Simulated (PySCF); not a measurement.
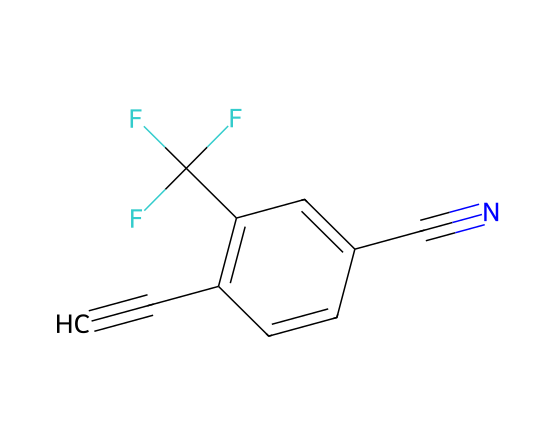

Computed geometry: PBE0-D3(BJ)/def2-SVP optimisation. No frequency run is at hand to confirm it as a minimum. Method: PBE0/pcSseg-1 in chloroform (IEF-PCM) (PySCF 2.14.0).

Computed properties:

The species is C10H4F3N (`C#Cc1ccc(C#N)cc1C(F)(F)F`).
- dipole moment: 4.82 D
- HOMO energy (Kohn–Sham orbital): −7.63 eV
- LUMO energy (Kohn–Sham orbital): −2.46 eV
- HOMO–LUMO gap: 5.16 eV

Time and hardware: the PBE0/pcSseg-1 NMR shielding run behind this (18 atoms in its input) took 2.4 min of wall time on one thread (processor not recorded).
